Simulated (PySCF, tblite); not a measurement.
**C₆H₉FSeSi: geometry, infrared bands and NMR shifts**

Wanted: the infrared bands and NMR shifts of C₆H₉FSeSi (`C#CC/C=C(\CF)[SiH2][SeH]`), by calculation.

Computed with tblite 0.8.0 and PySCF 2.14.0, with density-fitted response routines of our own, on a single molecule in the gas phase. Atoms count from 0, in the outputs and in this text.

## 1. The molecule as given

18 atoms, charge 0, multiplicity 1; geometry from: force field or distance geometry start.

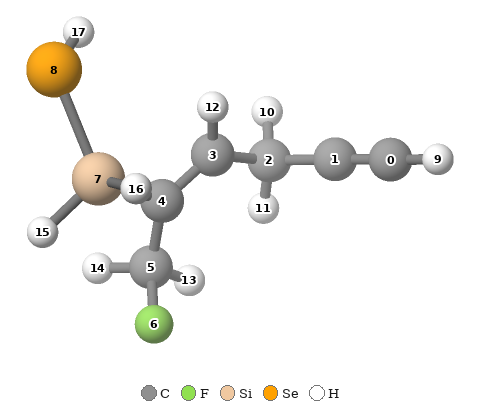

As it starts; carbon grey, fluorine green, silicon light orange, selenium orange, hydrogen white, atoms numbered.

## 2. Optimising the geometry with GFN2-xTB

Job settings and geometry (Å):

```
{"job": {"kind": "relax", "xc": "GFN2-xTB", "basis": "xTB"}, "charge": 0, "multiplicity": 1}
C      3.395600     0.622600     1.195300
C      2.532200     0.745300     0.334700
C      1.514800     0.868100    -0.713800
C      0.230200     0.554800    -0.086400
C     -0.596900    -0.432100    -0.401300
C     -0.417700    -1.401600    -1.491500
F     -0.383300    -2.709800    -0.996100
Si    -2.147800    -0.584300     0.608600
Se    -3.256100     1.376700     0.784900
H      4.131300     0.523700     1.945300
H      1.462900     1.940600    -1.014900
H      1.707000     0.206700    -1.574500
H     -0.078200     1.191000     0.784200
H      0.515300    -1.316000    -2.085000
H     -1.268700    -1.347100    -2.225500
H     -2.984900    -1.618100    -0.025800
H     -1.732600    -1.119800     1.923300
H     -2.631800     2.505800    -0.032100
```

On the command line:

```console
$ OMP_NUM_THREADS=1 python probes_run.py task.json out
```

The driver reads the jobs from task.json and runs them one after another.

What it wrote:

```text
step      E/eV     max force
  0    -734.06657    2.821
  1    -734.03034    7.682
  2    -734.26277    0.852
  3    -734.29977    0.618
  4    -734.34126    0.477
  5    -734.36381    0.626
  6    -734.39532    0.558
  7    -734.42400    0.434
  8    -734.44607    0.374
  9    -734.46570    0.428
 10    -734.47849    0.331
 11    -734.48622    0.197
 12    -734.49007    0.148
 13    -734.49276    0.150
 14    -734.49486    0.123
 15    -734.49631    0.106
 16    -734.49745    0.089
 17    -734.49842    0.100
 18    -734.49945    0.096
 19    -734.50061    0.077
 20    -734.50184    0.098
 21    -734.50308    0.098
 22    -734.50429    0.101
 23    -734.50545    0.097
 24    -734.50662    0.085
 25    -734.50777    0.085
 26    -734.50876    0.082
 27    -734.50950    0.064
 28    -734.50999    0.057
 29    -734.51038    0.058
 30    -734.51078    0.062
 31    -734.51125    0.062
 32    -734.51171    0.062
 33    -734.51218    0.070
 34    -734.51276    0.069
 35    -734.51360    0.093
 36    -734.51474    0.104
 37    -734.51600    0.091
 38    -734.51721    0.094
 39    -734.51851    0.097
 40    -734.52050    0.117
 41    -734.52374    0.136
 42    -734.52752    0.125
 43    -734.53033    0.127
 44    -734.52959    0.320
 45    -734.53392    0.139
 46    -734.53556    0.116
 47    -734.54024    0.159
 48    -734.54248    0.145
 49    -734.54476    0.190
 50    -734.54721    0.107
 51    -734.54995    0.133
 52    -734.55397    0.152
 53    -734.55700    0.132
 54    -734.55876    0.136
 55    -734.56089    0.081
 56    -734.56368    0.079
 57    -734.56563    0.104
 58    -734.56788    0.110
 59    -734.56999    0.117
 60    -734.57177    0.133
 61    -734.57308    0.144
 62    -734.57461    0.097
 63    -734.57650    0.083
 64    -734.57797    0.104
 65    -734.57997    0.129
 66    -734.58204    0.116
 67    -734.58505    0.117
 68    -734.58950    0.160
 69    -734.59486    0.227
 70    -734.59252    0.414
 71    -734.60071    0.119
 72    -734.60189    0.092
 73    -734.60328    0.103
 74    -734.60418    0.119
 75    -734.60641    0.123
 76    -734.60743    0.083
 77    -734.60813    0.053
 78    -734.60868    0.072
 79    -734.60954    0.095
 80    -734.61075    0.093
 81    -734.61199    0.077
 82    -734.61318    0.078
 83    -734.61433    0.079
 84    -734.61543    0.063
 85    -734.61641    0.054
 86    -734.61720    0.048
 87    -734.61736    0.080
 88    -734.61811    0.079
 89    -734.61849    0.052
 90    -734.61916    0.029
 91    -734.61935    0.034
 92    -734.61955    0.032
 93    -734.61972    0.029
 94    -734.61998    0.040
 95    -734.62030    0.046
 96    -734.62067    0.043
 97    -734.62100    0.034
 98    -734.62133    0.037
 99    -734.62167    0.044
100    -734.62205    0.044
101    -734.62242    0.038
102    -734.62271    0.033
103    -734.62289    0.029
104    -734.62303    0.036
105    -734.62319    0.037
106    -734.62344    0.045
107    -734.62363    0.154
108    -734.62385    0.052
109    -734.62404    0.038
110    -734.62431    0.026
111    -734.62446    0.025
112    -734.62465    0.024
113    -734.62472    0.024
114    -734.62479    0.025
115    -734.62488    0.024
116    -734.62507    0.031
117    -734.62536    0.047
118    -734.62569    0.051
119    -734.62601    0.041
120    -734.62632    0.044
121    -734.62669    0.039
122    -734.62710    0.037
123    -734.62742    0.035
124    -734.62762    0.025
125    -734.62775    0.021
126    -734.62786    0.021
127    -734.62796    0.019
128    -734.62805    0.022
129    -734.62810    0.014
130    -734.62813    0.012
131    -734.62815    0.011
132    -734.62817    0.010
```

Relaxation path: (not every step is listed) (the energy doesn't fall at every step)

| step | energy from step 0 (eV) | largest force (eV/Å) |
| --- | --- | --- |
| 0 | 0.0000 | 2.8210 |
| 1 | 0.0362 | 7.6824 |
| 2 | -0.1962 | 0.8524 |
| 3 | -0.2332 | 0.6183 |
| 4 | -0.2747 | 0.4767 |
| 5 | -0.2972 | 0.6257 |
| 6 | -0.3288 | 0.5584 |
| 7 | -0.3574 | 0.4340 |
| 8 | -0.3795 | 0.3737 |
| 19 | -0.4340 | 0.0766 |
| 30 | -0.4442 | 0.0617 |
| 41 | -0.4572 | 0.1361 |
| 52 | -0.4874 | 0.1516 |
| 63 | -0.5099 | 0.0828 |
| 74 | -0.5376 | 0.1193 |
| 85 | -0.5498 | 0.0538 |
| 96 | -0.5541 | 0.0433 |
| 107 | -0.5571 | 0.1544 |
| 118 | -0.5591 | 0.0511 |
| 127 | -0.5614 | 0.0190 |
| 128 | -0.5615 | 0.0220 |
| 129 | -0.5615 | 0.0139 |
| 130 | -0.5616 | 0.0124 |
| 131 | -0.5616 | 0.0115 |
| 132 | -0.5616 | 0.0103 |

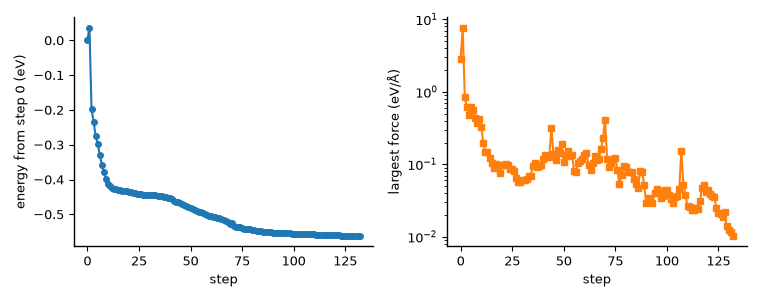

Energy and largest force along the relaxation.

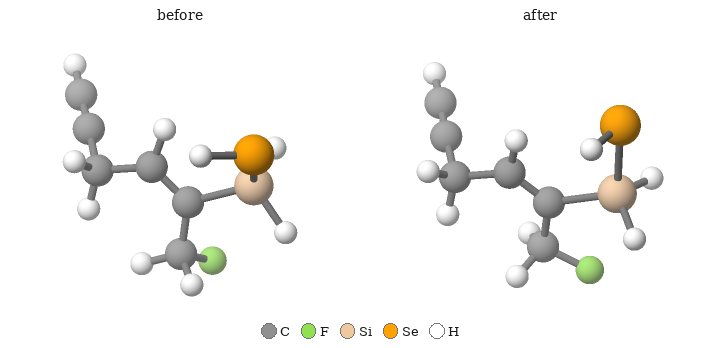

The geometry before (left) and after (right).

Distances of close pairs at the start and the end, largest changes first:

| bond | before (Å) | after (Å) | change (Å) |
| --- | --- | --- | --- |
| Se8–H17 | 1.527 | 1.434 | -0.093 |
| C3–H12 | 1.122 | 1.083 | -0.038 |
| C2–C3 | 1.464 | 1.502 | +0.038 |
| Si7–Se8 | 2.259 | 2.297 | +0.038 |
| C4–Si7 | 1.857 | 1.890 | +0.033 |
| C4–C5 | 1.470 | 1.499 | +0.029 |
| C0–C1 | 1.225 | 1.196 | -0.029 |
| C5–H14 | 1.125 | 1.097 | -0.028 |

The final coordinates are the input of the step that follows.

## 3. Harmonic vibrations with GFN2-xTB

Job settings and geometry (Å):

```
{"job": {"kind": "ir", "xc": "GFN2-xTB", "basis": "xTB"}, "charge": 0, "multiplicity": 1}
C      3.326870     0.683168     0.993202
C      2.517418     0.816073     0.122756
C      1.495246     0.964038    -0.899224
C      0.148727     0.729744    -0.276990
C     -0.585029    -0.373559    -0.384718
C     -0.141859    -1.553172    -1.196910
F     -1.066789    -2.568487    -1.111234
Si    -2.247374    -0.628102     0.478247
Se    -2.792199     1.251829     1.681078
H      4.055207     0.575212     1.739914
H      1.544646     1.982192    -1.297665
H      1.692945     0.259059    -1.710162
H     -0.206002     1.541401     0.346598
H      0.805863    -1.966283    -0.833135
H     -0.054670    -1.309358    -2.262736
H     -3.313736    -0.828347    -0.500275
H     -2.169851    -1.674839     1.488841
H     -3.018172     2.105749     0.551719
```

What it wrote:

```text
mode    cm-1     km/mol
  1     -15.5      0.11
  2      43.7      0.91
  3      62.6      3.69
  4      72.6      5.99
  5      97.1      0.65
  6     102.3     17.18
  7     142.5      6.71
  8     203.4      0.68
  9     213.4      2.44
 10     289.1      0.65
 11     338.2      5.42
 12     354.7     62.27
 13     386.9     12.83
 14     458.0     61.44
 15     478.1      5.87
 16     501.6      3.73
 17     558.0     25.54
 18     618.7     22.81
 19     640.3     30.24
 20     659.9      4.12
 21     673.4     95.36
 22     714.4    363.02
 23     733.1    233.91
 24     833.9      0.13
 25     939.5     12.30
 26     965.7      6.90
 27     985.2     13.27
 28    1042.0     69.24
 29    1064.3      6.83
 30    1109.7     23.78
 31    1165.7     26.45
 32    1211.8      2.30
 33    1260.5      3.32
 34    1305.9      8.92
 35    1319.2      2.85
 36    1426.4      2.41
 37    1444.9      1.36
 38    1684.9     62.70
 39    2092.8    346.09
 40    2271.4    224.38
 41    2295.5     14.34
 42    2311.1    235.85
 43    2912.7     21.72
 44    2929.1     17.75
 45    2944.6     16.55
 46    2971.4     24.12
 47    3041.9     26.85
 48    3400.6      6.86
```

Which atoms move in the most intense modes:

| cm⁻¹ | km/mol | atoms |
| --- | --- | --- |
| 673 | 95.4 | H9 29 %, H15 14 %, C3 13 % |
| 714 | 363.0 | H16 30 %, H15 25 %, Si7 18 % |
| 733 | 233.9 | H16 49 %, H15 46 % |
| 1042 | 69.2 | C5 46 %, F6 29 % |
| 1685 | 62.7 | C3 48 %, C4 48 % |
| 2093 | 346.1 | H17 99 % |
| 2271 | 224.4 | H15 97 % |
| 2311 | 235.8 | H16 96 % |

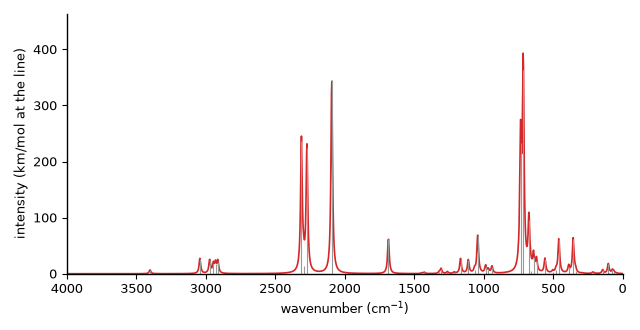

The infrared spectrum from these modes, unscaled. Lines are broadened to a width of 14 cm⁻¹ (Lorentzian).

## 4. NMR shieldings: PBE0/pcSseg-1

Same as in step 3 but for these lines:

```diff
@@ -1,2 +1,2 @@
-{"job": {"kind": "ir", "xc": "GFN2-xTB", "basis": "xTB"}, "charge": 0, "multiplicity": 1}
+{"job": {"kind": "nmr", "xc": "PBE0", "basis": "pcSseg-1"}, "charge": 0, "multiplicity": 1}
 C      3.326870     0.683168     0.993202
```

Level: GIAO PBE0/pcSseg-1 NMR shielding, non-relativistic, gas phase.

What it wrote:

```text
coarse grid: 72376 points
cycle   1  E = -3023.7043310819  dE =  8.238e-02  |g| = 8.476e-01  |ddm| = 4.122e+00
cycle   2  E = -3023.6985305383  dE =  5.801e-03  |g| = 7.299e-01  |ddm| = 1.204e+00
cycle   3  E = -3023.7726371556  dE = -7.411e-02  |g| = 2.116e-01  |ddm| = 7.015e-01
cycle   4  E = -3023.7788300183  dE = -6.193e-03  |g| = 6.713e-02  |ddm| = 1.699e-01
cycle   5  E = -3023.7796488209  dE = -8.188e-04  |g| = 2.984e-02  |ddm| = 6.705e-02
cycle   6  E = -3023.7798516522  dE = -2.028e-04  |g| = 5.954e-03  |ddm| = 2.235e-02
cycle   7  E = -3023.7798592741  dE = -7.622e-06  |g| = 1.997e-03  |ddm| = 6.500e-03
final grid: 152200 points
cycle   8  E = -3023.7798439116  dE =  2.182e-06  |g| = 3.582e-03  |ddm| = 6.097e-03
cycle   9  E = -3023.7798354425  dE =  8.469e-06  |g| = 6.757e-03  |ddm| = 9.102e-03
cycle  10  E = -3023.7798471730  dE = -1.173e-05  |g| = 5.309e-04  |ddm| = 5.927e-03
cycle  11  E = -3023.7798472416  dE = -6.853e-08  |g| = 1.044e-04  |ddm| = 4.434e-04
cycle  12  E = -3023.7798472440  dE = -2.382e-09  |g| = 1.537e-05  |ddm| = 8.259e-05
cycle  13  E = -3023.7798472440  dE = -3.683e-11  |g| = 2.710e-06  |ddm| = 1.555e-05
converged SCF energy = -3023.7798472440

GIAO shielding tensors (ppm)
atom      isotropic    diamagn.    paramagn.     s11        s22        s33       span
  0 C      110.180     256.582    -146.402     35.455     41.597    253.488    218.033
  1 C      103.955     265.104    -161.149      4.393     11.672    295.801    291.408
  2 C      164.718     248.574     -83.855    147.369    170.450    176.336     28.966
  3 C       41.687     257.630    -215.943    -69.595     37.189    157.467    227.062
  4 C       41.931     263.360    -221.429    -45.904     33.016    138.680    184.583
  5 C       98.270     244.300    -146.029     61.941     82.226    150.644     88.704
  6 F      436.460     470.932     -34.472    398.417    423.367    487.597     89.180
  7 Si     388.554     879.722    -491.167    315.248    421.519    428.897    113.649
  8 Se    2278.742    3002.424    -723.682   2078.123   2116.084   2642.019    563.896
  9 H       30.239      34.054      -3.815     24.969     25.124     40.625     15.656
 10 H       28.702      27.186       1.517     24.389     27.124     34.594     10.205
 11 H       28.862      29.904      -1.041     24.602     28.937     33.048      8.446
 12 H       25.284      34.867      -9.583     20.569     23.186     32.097     11.529
 13 H       25.926      29.953      -4.026     20.572     27.106     30.100      9.528
 14 H       26.035      29.208      -3.173     21.098     27.517     29.491      8.393
 15 H       26.281      28.013      -1.732     20.561     26.036     32.246     11.684
 16 H       26.575      28.377      -1.802     21.631     25.925     32.170     10.539
 17 H       32.006      31.498       0.508     22.201     25.969     47.849     25.648
```

Wall time 1.7 min (1 thread of Arm Neoverse N1, shared host); peak memory 1.1 GiB.

The references, computed at this level on geometries of the same kind, shield at (ppm): 1H TMS 31.72, 13C TMS 186.9, 29Si TMS 349.2, 19F CFCl3 170.9, 77Se Me2Se 1758. Their shielding less the atom's gives the shift. The references are single molecules in the gas phase, so shifts against H2O, NH3, PH3, H3PO4 or CFCl3 are not on the usual liquid scales and can be off by tens of ppm. Atoms listed in one row are averaged.

| atoms | environment | σ (ppm) | δ (ppm) |
| --- | --- | --- | --- |
| C3 | alkene CH | 41.7 | 145.2 |
| C4 | fully substituted alkene carbon | 41.9 | 145.0 |
| C5 | allylic sp3 CH2 bonded to F | 98.3 | 88.7 |
| C1 | alkyne carbon | 104.0 | 83.0 |
| C0 | terminal alkyne carbon | 110.2 | 76.7 |
| C2 | allylic sp3 CH2 | 164.7 | 22.2 |
| H12 | hydrogen on an alkene CH | 25.28 | 6.43 |
| H13, H14 | hydrogen on an allylic sp3 CH2 bonded to F | 25.98 | 5.74 |
| H15, H16 | hydrogen on a silicon bonded to C, Se | 26.43 | 5.29 |
| H10, H11 | hydrogen on an allylic sp3 CH2 | 28.78 | 2.93 |
| H9 | hydrogen on a terminal alkyne carbon | 30.24 | 1.48 |
| H17 | hydrogen on a selenium bonded to Si | 32.01 | -0.29 |
| F6 | fluorine on an sp3 carbon | 436.5 | -265.5 |
| Si7 | silicon bonded to C, Se, 2 H | 388.6 | -39.4 |
| Se8 | selenium bonded to Si, H | 2279 | -520 |

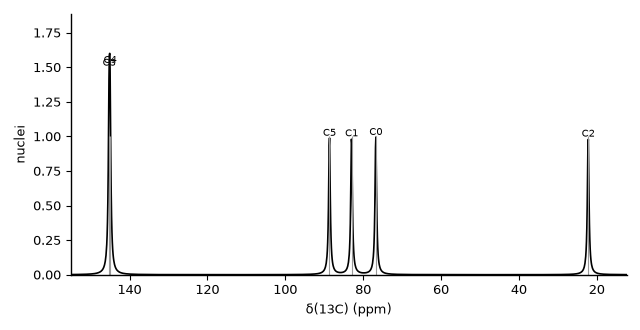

13C lines at the computed shifts, without couplings. Lines are broadened to a width of 0.49 ppm (Lorentzian).

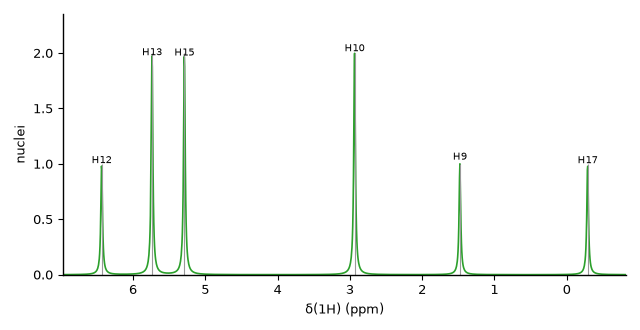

1H lines at the computed shifts, without couplings. Lines are broadened to a width of 0.03 ppm (Lorentzian).

The run also stored atomic charges by several schemes (e):

| atoms | Mulliken | IAO | Hirshfeld | ESP fit |
| --- | --- | --- | --- | --- |
| C0 | -0.34 | -0.25 | -0.12 | -0.51 |
| C1 | 0.15 | -0.02 | -0.04 | 0.13 |
| C2 | -0.12 | -0.28 | -0.05 | -0.28 |
| C3 | -0.08 | -0.12 | -0.03 | -0.19 |
| C4 | -0.59 | -0.30 | -0.11 | 0.07 |
| C5 | 0.26 | 0.03 | 0.02 | 0.00 |
| F6 | -0.34 | -0.32 | -0.10 | -0.21 |
| Si7 | 0.73 | 0.65 | 0.28 | 0.08 |
| Se8 | -0.44 | -0.24 | -0.09 | -0.26 |

Mulliken charges:

C0 -0.34; C1 0.15; C2 -0.12; C3 -0.08; C4 -0.59; C5 0.26; F6 -0.34; Si7 0.73; Se8 -0.44; H9 0.05; H10 0.17; H11 0.15; H12 0.12; H13 0.14; H14 0.13; H15 -0.06; H16 -0.05; H17 0.12

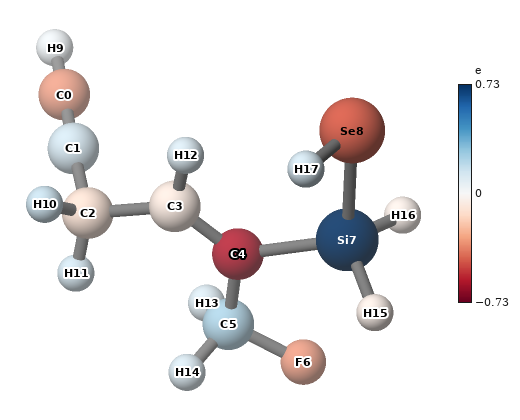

Mulliken charges, as colours on the atoms.

Mayer bond orders: C0–C1 2.58, C1–C2 1.03, C2–C3 1.07, C3–C4 1.89, C4–C5 1.02, C5–F6 0.86, C4–Si7 0.84, Si7–Se8 0.94.

## 5. What came out

| quantity | value |
| --- | --- |
| strongest single infrared mode (GFN2-xTB) | 714 cm⁻¹, 363 km/mol |
| zero-point energy (GFN2-xTB) | 76.2 kcal/mol |
| 13C shifts against TMS (PBE0/pcSseg-1) | 145.2, 145.0, 88.7, 83.0, 76.7, 22.2 ppm |
| 1H shifts against TMS (PBE0/pcSseg-1, means over atoms taken as alike) | 6.43, 5.74, 5.29, 2.93, 1.48, -0.29 ppm |
| 19F shifts against CFCl3 (PBE0/pcSseg-1) | -265.5 ppm |
| 29Si shifts against TMS (PBE0/pcSseg-1) | -39.4 ppm |
| 77Se shifts against Me2Se (PBE0/pcSseg-1) | -520 ppm |

In words: Relaxing lowered the energy by 0.562 eV in 132 steps; the close pair that moved most is Se8–H17, from 1.527 to 1.434 Å. The lowest mode is slightly imaginary (16i cm⁻¹), a soft motion within the noise of the Hessian, so the minimum is not strictly shown. The strongest single mode, at 714 cm⁻¹, is spread over several atoms, H16, H15, Si7 among them. GFN2-xTB is a fitted tight-binding method: band positions and strengths are rough. Its intensities can rank the bands wrongly. The most deshielded hydrogen is H12 (hydrogen on an alkene CH), at 6.43 ppm: attached to an sp2 carbon and in the plane of the double bond. At PBE0/pcSseg-1: The widest tensor belongs to Se8: span 564 ppm, with a paramagnetic part of -724 ppm. Spin-orbit coupling is left out, which matters for shieldings and couplings at and beside the heavy atoms.
